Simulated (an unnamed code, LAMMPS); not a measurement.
# Site preference of Al in place of B in glassy B2O3 (90 atoms), part 2 of 3

Aim: make Al in place of B at several sites of glassy B2O3 (90 atoms), relax each, and compare their energies.

unnamed code; Kohn-Sham DFT, PBE, PAW (set soft_2), plane waves.

The cell: 36 B and 54 O. The quench rate of 50 K/ps is many orders above laboratory rates. The network of bonds at the start is that of the classical potential that made the cell. Only the Γ point is sampled, in a cell whose shortest periodic width is 10 Å.

So far. Step 2 (Single point at the start): The r.m.s. force at the start is 0.65 eV/Å. Step 3 (Relaxation): The relaxation converged after 31 steps, 8.66 eV below its start, with a largest force component of 0.045 eV/Å.

**4. Single point at the relaxed geometry**

The electronic structure is read at the final geometry, in a run of its own.

input.yaml reads:

```yaml
crystal:
  lattice:
    - [10.25153, 0.0, 0.0]
    - [0.0, 10.25153, 0.0]
    - [0.0, 0.0, 10.25153]
  atoms:
    - { symbol: B, position: [0.2387, 0.79563, 0.6126] }
    - { symbol: B, position: [0.27831, 0.24791, 0.4046] }
    - { symbol: B, position: [0.78904, 0.90526, 0.09161] }
    - { symbol: B, position: [0.0934, 0.39763, 0.79008] }
    - { symbol: B, position: [0.89114, 0.69203, 0.46622] }
    - { symbol: B, position: [0.03254, 0.15986, 0.72812] }
    [... 78 atom lines left out ...]
    - { symbol: O, position: [0.98324, 0.75445, 0.39197] }
    - { symbol: O, position: [0.06469, 0.80852, 0.92453] }
    - { symbol: O, position: [0.42029, 0.45681, 0.88567] }
    - { symbol: O, position: [0.79044, 0.1646, 0.02071] }
    - { symbol: O, position: [0.36738, 0.82804, 0.63099] }
    - { symbol: O, position: [0.85015, 0.55017, 0.17894] }
kpoints:
  mp_grid: { grid: [1, 1, 1] }
hamiltonian:
  xc: pbe
scf:
  occupations: { method: fixed }
output:
  forces: true
  stress: true
  populations: true
  dos:
    method: { smearing: { sigma: 0.1 } }
    de: 0.1
    projected: { site_lists: { B: [B], O: [O] } }
  eigenvalues: true
  write_density: true
  write_potential: true
  volumetric_format: npy
```

Started as:

```sh
$ dft run input.yaml --threads 4 --pin off --max-ram 8192MiB --backend cpu --events-out ev --progress --plain --runs-dir out
```

Numbers of over 12 decimals in the logs are rounded to 6 here.

Log:

```text
[...]
Crystal: 90 atoms, lattice volume = 1077.373 Å³
Basis set: ecut = 420 eV, 21079 PW (Γ), exchange–correlation on 144×144×144 points (8 copies of the dense FFT grid, shifted against one another)
Bands: 306, of which v1, the nominal top of the filled ones, is band 216 counted from 1 (215 counted from 0)
Symmetry: 1 space group operations
[...]
k-points: 1
[...]
SCF iter   1: F=—  HF=-36329.458160 eV  |F-HF|=—  |Δ(HF+E_count)|=         —  Δρ=3.65e-3  dr2=1.11e-1  ethr=1.77e-3  ⟨swp⟩=5.0  Hψ=1062  notcnv=0  defer=85
[...]
SCF iter   9: F=-36329.477481 eV  HF=-36329.477481 eV  |F-HF|=1.83e-9  |Δ(HF+E_count)|=   1.48e-8  Δρ=7.39e-7  dr2=7.53e-9  ethr=2.31e-11  ⟨swp⟩=8.0  Hψ=1612  notcnv=0
SCF 1 converged in 9 iterations: F = -36329.477481 eV  dr2 = 7.53e-9
[...]
WARN: The input density's exchange-correlation potential varies sharply where the density is thin. Do not read a vacuum level from v_tot or v_xc, or from such a field of the output density. On a cell that repeats whose density bears no net charge and no dipole along the vacuum's axis use v_es (v_loc + v_h of the components); [...]
SCF converged after 9 iterations
Free energy (F): -36329.477481 eV
[...]
Internal energy: -36329.477481 eV  (E = F + TS)
E sigma→0 (E₀):  -36329.477481 eV
Fermi energy:    0.645987 eV
[...]
--- Forces (eV/Å), atoms counted from 1 ---
  atom   1  B     -0.00724960    -0.00715176    -0.02242468
  atom   2  B     -0.00377828    -0.00070198     0.02438918
  atom   3  B      0.01041259     0.00158292    -0.01275730
  atom   4  B      0.01401629    -0.02753693     0.01942929
  atom   5  B      0.00128216     0.01550309    -0.00877392
  atom   6  B     -0.02020816     0.00670550     0.01206863
  atom   7  B      0.00569083     0.00940602     0.00266469
  atom   8  B      0.00152951     0.00195201    -0.00236177
  atom   9  B      0.00654374     0.00322496    -0.00013635
  atom  10  B     -0.01036910     0.02567039    -0.02095998
  atom  11  B      0.00456292     0.00509394     0.00184744
  atom  12  B      0.01125929     0.00491762    -0.01483090
  atom  13  B      0.00140866    -0.00515827     0.00396818
  atom  14  B     -0.00421496     0.01059478    -0.03869294
[...]
atom  89  O     -0.02096283     0.00570924    -0.00266202
  atom  90  O     -0.00696191    -0.00500720    -0.00855831
  max |Σ_I F_I| component: 2.47e-5 eV/Å
--- Stress (GPa, compression-positive) ---
        0.084884       1.396858      -0.191080
        1.396849      -0.428240       1.326358
       -0.191085       1.326358      -0.698085
  P = ⅓ Tr σ = -0.3471 GPa (-3.471 kbar)
--- Band table (eV) ---
[...]
--- Löwdin populations: 90 sites ---
  site symbol       q [e]
     0      B      2.3224
     1      B      2.3032
     2      B      2.3173
[...]
89      O      6.3958
  spilling = 0.009600 (of n_electrons = 432.000000)
```

Elapsed: 6 s, on 4 threads of Intel Xeon 6975P-C (Granite Rapids), shared host; peak memory 1.3 GiB; 22 s of CPU time.

The program notes that the exchange-correlation potential is rough where the density is thin.

The run gave:

```yaml
free_energy: -36329.4775 eV
free_energy_per_atom: -403.6609 eV/atom
scf_cycles: 9
pressure: -0.3471 GPa
r_m_s_force_component: 0.01101 eV/Å
longest_force: 0.04703 eV/Å
fermi_energy: 0.646 eV
spacing_of_highest_filled_and_lowest_empty_level: 5.638 eV
spilling_of_the_projection: 0.0096
```

**5. Al on a site of B, site B24**

The site has 3 bonded neighbours (O3) at 1.37 Å on average, by cutoffs that count no bonds between two metal atoms or like ions. The change is made in the relaxed cell and the atoms are relaxed again, with spin allowed.

input.yaml reads:

```yaml
crystal:
  lattice:
    - [10.25153, 0.0, 0.0]
    - [0.0, 10.25153, 0.0]
    - [0.0, 0.0, 10.25153]
  atoms:
    [... atom lines 1 to 20 left out ...]
    - { symbol: B, position: [0.64882, 0.21761, 0.75089] }
    - { symbol: B, position: [0.45539, 0.52632, 0.57221] }
    - { symbol: B, position: [0.0168, 0.52011, 0.593] }
    - { symbol: Al, position: [0.47832, 0.54773, 0.33467], spin: 0.6 }
    - { symbol: B, position: [0.29613, 0.47033, 0.93323] }
    - { symbol: B, position: [0.26392, 0.16017, 0.64773] }
    - { symbol: B, position: [0.10792, 0.42948, 0.37198] }
    [... atom lines 28 to 90 left out ...]
magnetization:
  spin_polarized: true
kpoints:
  mp_grid: { grid: [1, 1, 1] }
hamiltonian:
  xc: pbe
scf:
  occupations: { method: fermi_dirac, width: 0.025 }
  lower_state_search: "off"
output:
  forces: true
  eigenvalues: true
relax:
  f_tol: 0.05
  max_steps: 90
```

Log:

```text
[...]
Crystal: 90 atoms, lattice volume = 1077.373 Å³
Basis set: ecut = 420 eV, 21079 PW (Γ), exchange–correlation on 144×144×144 points (8 copies of the dense FFT grid, shifted against one another)
Bands: 308, of which v1, the nominal top of the filled ones, is band 216 counted from 1 (215 counted from 0)
Symmetry: 1 space group operations
[...]
k-points: 1
[...]
Starting moments: Σ|m| = 2.4 μB on 4 of 90 sites
[...]
SCF iter   1: F=—  HF=-36748.187688 eV  |F-HF|=—  |Δ(HF+E_count)|=         —  Δρ=6.54e-2 (↑5.92e-2 ↓6.54e-2)  dr2=1.43e2  dr2_m=9.80e-1  M=0.000 μB ∫|m|=0.224 μB  β_m=0.30  ethr=3.10e-3  ⟨swp⟩=6.0  Hψ=2676  notcnv=0  defer=77
[...]
spin=Collinear: Resta preconditioning applied to the charge; magnetization (m = ρ↑ − ρ↓) channel mixes plain (no charge-response kernel on spin).
SCF iter   2: F=—  HF=-36713.176116 eV  |F-HF|=—  |Δ(HF+E_count)|=    3.50e1  Δρ=3.27e-2 (↑2.91e-2 ↓3.27e-2)  dr2=3.59e1  dr2_m=4.92e-1  M=0.000 μB ∫|m|=0.187 μB  β_m=0.30  ethr=3.10e-3  ⟨swp⟩=3.0  Hψ=1167  notcnv=0  defer=170
SCF iter   3: F=—  HF=-36703.681477 eV  |F-HF|=—  |Δ(HF+E_count)|=    9.49e0  Δρ=1.66e-2 (↑1.66e-2 ↓1.58e-2)  dr2=5.82e0  dr2_m=2.59e-1  M=0.000 μB ∫|m|=0.264 μB  β_m=0.30  ethr=3.10e-3  ⟨swp⟩=3.5  Hψ=997  notcnv=0  defer=170
[...]
SCF iter   7: F=—  HF=-36702.562141 eV  |F-HF|=—  |Δ(HF+E_count)|=   1.39e-2  Δρ=1.46e-3 (↑1.46e-3 ↓1.42e-3)  dr2=2.09e-3  dr2_m=1.99e-2  M=0.000 μB ∫|m|=0.061 μB  β_m=0.30  ethr=1.78e-6  ⟨swp⟩=2.0  Hψ=903  notcnv=0  defer=170
[...]
spin-set hold released at iteration 7 (site moments contracting): the magnetisation degrees of freedom join the quasi-Newton model from the next iteration; the mixer history was flushed
SCF iter   8: F=—  HF=-36702.566828 eV  |F-HF|=—  |Δ(HF+E_count)|=   4.69e-3  Δρ=1.06e-3 (↑1.06e-3 ↓1.06e-3)  dr2=1.13e-3  dr2_m=1.08e-2  M=0.000 μB ∫|m|=0.049 μB  β_m=0.65  ethr=4.85e-7  ⟨swp⟩=2.0  Hψ=772  notcnv=0  defer=170
[...]
SCF iter  11: F=-36702.572523 eV  HF=-36702.572525 eV  |F-HF|=1.70e-6  |Δ(HF+E_count)|=   9.48e-6  Δρ=7.99e-6 (↑7.68e-6 ↓7.99e-6)  dr2=2.44e-6  dr2_m=2.47e-7  M=0.000 μB ∫|m|=0.001 μB  ethr=4.28e-9  ⟨swp⟩=4.0  Hψ=2185  notcnv=0
WARN: the starting moments were not kept: the SCF closed with an absolute magnetisation of 7.1e-4 μB, where they sum to 2.4 μB in size (4 sites). That is at most 0.1 of that sum. Measured as dr2_m measures the in/out step, that magnetisation stands 5.9e-8 eV from none, [...]
SCF 1 converged in 11 iterations: F = -36702.572523 eV  dr2 = 2.44e-6
[...]
relax step   1: F+E_penalty+E_count = -36702.57252335 eV  Δ(F+E_penalty+E_count) = +0.000e0 eV  max|allowed force component| = 2.114e1 eV/Å  Δτ_max = 0.0000 Å  (11 SCF iters, dr2 threshold 6.25e-5 eV, accepted)
[... from here on, the SCF cycles and remarks between the steps are left out ...]
relax step   2: F+E_penalty+E_count = -36708.55460671 eV  Δ(F+E_penalty+E_count) = -5.982e0 eV  max|allowed force component| = 8.192e0 eV/Å  Δτ_max = 0.1444 Å  (6 SCF iters, dr2 threshold 1.00e-4 eV, accepted)
relax step   3: F+E_penalty+E_count = -36710.38998529 eV  Δ(F+E_penalty+E_count) = -1.835e0 eV  max|allowed force component| = 2.953e0 eV/Å  Δτ_max = 0.2000 Å  (7 SCF iters, dr2 threshold 1.00e-4 eV, accepted)
relax step   4: F+E_penalty+E_count = -36710.83124906 eV  Δ(F+E_penalty+E_count) = -4.413e-1 eV  max|allowed force component| = 1.011e0 eV/Å  Δτ_max = 0.2000 Å  (6 SCF iters, dr2 threshold 1.00e-4 eV, accepted)
relax step   5: F+E_penalty+E_count = -36710.81146299 eV  Δ(F+E_penalty+E_count) = +1.979e-2 eV  max|allowed force component| = 9.515e-1 eV/Å  Δτ_max = 0.2000 Å  (6 SCF iters, dr2 threshold 1.00e-4 eV, rejected (line search))
relax step   6: F+E_penalty+E_count = -36710.91258574 eV  Δ(F+E_penalty+E_count) = -8.134e-2 eV  max|allowed force component| = 1.385e-1 eV/Å  Δτ_max = 0.0955 Å  (9 SCF iters, accepted)
relax step   7: F+E_penalty+E_count = -36710.93021257 eV  Δ(F+E_penalty+E_count) = -1.763e-2 eV  max|allowed force component| = 3.140e-1 eV/Å  Δτ_max = 0.1000 Å  (10 SCF iters, accepted)
relax step   8: F+E_penalty+E_count = -36710.94252898 eV  Δ(F+E_penalty+E_count) = -1.232e-2 eV  max|allowed force component| = 1.121e-1 eV/Å  Δτ_max = 0.0358 Å  (6 SCF iters, dr2 threshold 6.16e-6 eV, accepted)
relax step   9: F+E_penalty+E_count = -36710.94631236 eV  Δ(F+E_penalty+E_count) = -3.783e-3 eV  max|allowed force component| = 9.744e-2 eV/Å  Δτ_max = 0.0180 Å  (8 SCF iters, accepted)
relax step  10: F+E_penalty+E_count = -36710.95067540 eV  Δ(F+E_penalty+E_count) = -4.363e-3 eV  max|allowed force component| = 8.826e-2 eV/Å  Δτ_max = 0.0228 Å  (8 SCF iters, accepted)
relax step  11: F+E_penalty+E_count = -36710.96281092 eV  Δ(F+E_penalty+E_count) = -1.214e-2 eV  max|allowed force component| = 1.074e-1 eV/Å  Δτ_max = 0.0758 Å  (7 SCF iters, dr2 threshold 5.88e-6 eV, accepted)
relax step  12: F+E_penalty+E_count = -36710.97771129 eV  Δ(F+E_penalty+E_count) = -1.490e-2 eV  max|allowed force component| = 3.523e-1 eV/Å  Δτ_max = 0.1163 Å  (8 SCF iters, dr2 threshold 9.47e-6 eV, accepted)
relax step  13: F+E_penalty+E_count = -36710.98683499 eV  Δ(F+E_penalty+E_count) = -9.124e-3 eV  max|allowed force component| = 7.646e-1 eV/Å  Δτ_max = 0.1944 Å  (6 SCF iters, dr2 threshold 1.00e-4 eV, accepted)
relax step  14: F+E_penalty+E_count = -36711.04472533 eV  Δ(F+E_penalty+E_count) = -5.789e-2 eV  max|allowed force component| = 6.733e-1 eV/Å  Δτ_max = 0.0572 Å  (5 SCF iters, dr2 threshold 1.00e-4 eV, accepted)
relax step  15: F+E_penalty+E_count = -36710.98885248 eV  Δ(F+E_penalty+E_count) = +5.587e-2 eV  max|allowed force component| = 7.582e-1 eV/Å  Δτ_max = 0.2000 Å  (6 SCF iters, dr2 threshold 1.00e-4 eV, rejected (line search))
relax step  16: F+E_penalty+E_count = -36711.10889261 eV  Δ(F+E_penalty+E_count) = -6.417e-2 eV  max|allowed force component| = 4.546e-1 eV/Å  Δτ_max = 0.0889 Å  (10 SCF iters, accepted)
relax step  17: F+E_penalty+E_count = -36711.14201557 eV  Δ(F+E_penalty+E_count) = -3.312e-2 eV  max|allowed force component| = 2.144e-1 eV/Å  Δτ_max = 0.1000 Å  (6 SCF iters, dr2 threshold 9.42e-5 eV, accepted)
relax step  18: F+E_penalty+E_count = -36711.15095610 eV  Δ(F+E_penalty+E_count) = -8.941e-3 eV  max|allowed force component| = 1.524e-1 eV/Å  Δτ_max = 0.0348 Å  (6 SCF iters, dr2 threshold 1.02e-5 eV, accepted)
relax step  19: F+E_penalty+E_count = -36711.12659235 eV  Δ(F+E_penalty+E_count) = +2.436e-2 eV  max|allowed force component| = 4.888e-1 eV/Å  Δτ_max = 0.2000 Å  (8 SCF iters, dr2 threshold 5.17e-6 eV, rejected (line search))
relax step  20: F+E_penalty+E_count = -36711.17017378 eV  Δ(F+E_penalty+E_count) = -1.922e-2 eV  max|allowed force component| = 7.003e-2 eV/Å  Δτ_max = 0.0851 Å  (10 SCF iters, accepted)
relax step  21: F+E_penalty+E_count = -36711.16029496 eV  Δ(F+E_penalty+E_count) = +9.879e-3 eV  max|allowed force component| = 1.924e-1 eV/Å  Δτ_max = 0.1000 Å  (9 SCF iters, rejected (line search))
relax step  22: F+E_penalty+E_count = -36711.17564162 eV  Δ(F+E_penalty+E_count) = -5.468e-3 eV  max|allowed force component| = 5.553e-2 eV/Å  Δτ_max = 0.0481 Å  (9 SCF iters, accepted)
relax step  23: F+E_penalty+E_count = -36711.17760628 eV  Δ(F+E_penalty+E_count) = -1.965e-3 eV  max|allowed force component| = 7.925e-2 eV/Å  Δτ_max = 0.0500 Å  (8 SCF iters, accepted)
relax step  24: F+E_penalty+E_count = -36711.17890495 eV  Δ(F+E_penalty+E_count) = -1.299e-3 eV  max|allowed force component| = 1.800e-1 eV/Å  Δτ_max = 0.0288 Å  (6 SCF iters, dr2 threshold 3.95e-6 eV, accepted)
relax step  25: F+E_penalty+E_count = -36711.17974656 eV  Δ(F+E_penalty+E_count) = -8.416e-4 eV  max|allowed force component| = 6.112e-2 eV/Å  Δτ_max = 0.0330 Å  (5 SCF iters, dr2 threshold 3.24e-5 eV, accepted)
relax step  26: F+E_penalty+E_count = -36711.18071423 eV  Δ(F+E_penalty+E_count) = -9.677e-4 eV  max|allowed force component| = 1.987e-2 eV/Å  Δτ_max = 0.0115 Å  (7 SCF iters, accepted)
SCF converged after 7 iterations
Magnetization: 0.0000 μB (216.0000 up, 216.0000 down)
Absolute magnetization: 0.0000 μB (∫|ρ↑−ρ↓|, with the PAW one-centre terms)
[...]
Per-site moments (μB) at R_I (Å): [(2.1378828279261106e-9, 0.562539), (1.3779127085105777e-9, 0.565459), (-5.220920386149325e-10, 0.561344), (1.9462694936293585e-9, 0.561881), (3.087816940438381e-9, 0.557959), [...]
Free energy (F): -36711.180714 eV
[...]
Internal energy: -36711.180714 eV  (E = F + TS)
E sigma→0 (E₀):  -36711.180714 eV
Fermi energy:    3.477821 eV
[...]
Σ components = -36711.180714   (vs F -36711.180714, Δ=0.00e0)
--- Forces (eV/Å), atoms counted from 1 ---
  atom   1  B     -0.00283524    -0.01151758     0.00284261
  atom   2  B      0.00443908     0.00049212     0.00018201
  atom   3  B      0.00199368    -0.00051571    -0.00520221
  atom   4  B      0.00331654     0.00048846     0.00289519
[...]
atom  90  O      0.00387788    -0.00020165    -0.00103950
  max |Σ_I F_I| component: 5.04e-5 eV/Å
--- Band table (eV) ---
[...]
--- Relaxed structure (26 steps of the walk, 22 accepted, 0 SCFs on fresh bases) ---
  F+E_penalty+E_count = -36711.18071423 eV   max|allowed force component| = 1.987e-2 eV/Å
  atoms:
    - { symbol: B, position: [0.224785, 0.793447, 0.625512] }
    - { symbol: B, position: [0.274277, 0.242467, 0.424079] }
    - { symbol: B, position: [0.792026, 0.913284, 0.083005] }
    - { symbol: B, position: [0.070919, 0.392590, 0.770595] }
[...]
- { symbol: O, position: [0.858183, 0.542199, 0.180557] }
```

Elapsed: 3.5 min, on 4 threads; peak memory 2.2 GiB; 14 min of CPU time.

The program notes that starting moments were not kept.

The relaxation converged after 26 steps, 8.61 eV below its start, with a largest force component of 0.020 eV/Å.

The surroundings of the Al atom, after relaxation, nearest first, numbered as they follow in the input and with coordinates relative to it.

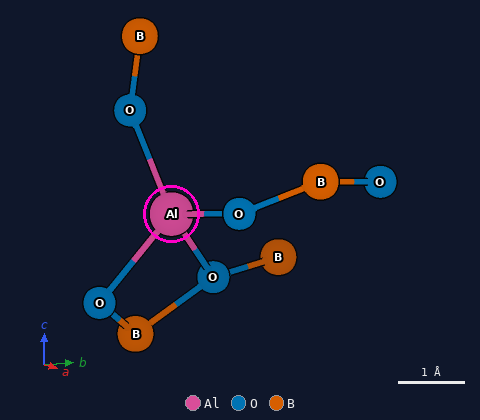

The atoms of the table, within 3.3 Å (arrows a, b, c point along x, y, z); some may hide others; the central atom is ringed.

| atom | x | y | z | distance (Å) | bonds |
| --- | --- | --- | --- | --- | --- |
| Al24 | 0.00 | 0.00 | 0.00 | 0.00 | 4 |
| O82 | 1.62 | 0.52 | 0.17 | 1.71 | 2 |
| O62 | -0.65 | -0.44 | 1.53 | 1.72 | 2 |
| O56 | -0.36 | -1.04 | -1.36 | 1.75 | 2 |
| O69 | -1.20 | 1.10 | -1.14 | 1.99 | 3 |
| B13 | -1.18 | -0.17 | -1.96 | 2.29 | 3 |
| B22 | -0.05 | -0.49 | 2.74 | 2.79 | 3 |
| B7 | 2.15 | 1.65 | 0.67 | 2.79 | 3 |
| B36 | -1.84 | 2.37 | -0.96 | 3.16 | 3 |
| O81 | 1.44 | 2.86 | 0.54 | 3.25 | 2 |

The column of bonds counts only the pairs O-B within 1.82 Å, O-Al within 2.19 Å; other neighbours, such as metal atoms beside each other in a compound, aren't counted, and periodic images can show an atom twice.

The largest move is 0.72 Å, by O56.

**6. Al on a site of B, site B19**

The site has 3 bonded neighbours (O3) at 1.38 Å on average. 

Input and log are left out; they have the form of those shown for this kind of step.

Wall time 3.9 min (4 threads of Intel Xeon 6975P-C (Granite Rapids), shared host); peak memory 2.1 GiB.

The relaxation converged after 30 steps, 8.27 eV below its start, with a largest force component of 0.032 eV/Å.

**7. Al on a site of B, site B29**

The site has 3 bonded neighbours (O3) at 1.38 Å on average. 

Input and log are left out; they have the form of those shown for this kind of step.

It took 3.2 min on 4 threads of Intel Xeon 6975P-C (Granite Rapids), shared host; peak memory 2.1 GiB; 12 min of CPU time.

The relaxation converged after 24 steps, 9.23 eV below its start, with a largest force component of 0.046 eV/Å.

Local excerpt of 12 atoms (numbers count through the whole input) about the Al atom, after relaxation; x, y, z are measured from there.

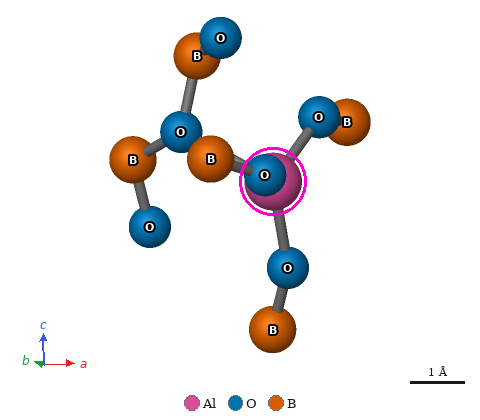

The atoms of the table, within 3.1 Å (arrows a, b, c point along x, y, z); some may hide others; the central atom is ringed.

| atom | x | y | z | distance (Å) | bonds |
| --- | --- | --- | --- | --- | --- |
| Al29 | 0.00 | 0.00 | 0.00 | 0.00 | 4 |
| O55 | -0.42 | -1.66 | 0.19 | 1.72 | 2 |
| O45 | 0.32 | 0.48 | -1.63 | 1.73 | 2 |
| O48 | 1.03 | 0.84 | 1.13 | 1.75 | 2 |
| O66 | -1.56 | 0.88 | 0.93 | 2.02 | 3 |
| B17 | -1.25 | 0.73 | 2.34 | 2.75 | 3 |
| B6 | 1.74 | 1.99 | 0.98 | 2.81 | 3 |
| B33 | -1.54 | -2.31 | 0.54 | 2.83 | 3 |
| O72 | -1.01 | -0.55 | 2.71 | 2.95 | 2 |
| B28 | 0.11 | 1.12 | -2.79 | 3.01 | 3 |
| B21 | -2.30 | 1.97 | 0.40 | 3.06 | 3 |
| O46 | -1.96 | 2.31 | -0.87 | 3.15 | 2 |

The column of bonds counts only the pairs O-B within 1.77 Å, O-Al within 2.19 Å; other neighbours, such as metal atoms beside each other in a compound, aren't counted, and periodic images can show an atom twice.

The largest move is 1.12 Å, by O78.

(Continued in part 3 of 3.)

[Logs are printed without paths, hosts, clocks, repeated set-up lines and the standing remarks that a program may print on its own settings, such as how far it seeks lower states.]

[Hosts, paths, dates, database ids (printed as entryN), source tags and the programs' standing remarks are cut or masked in the printed files.]
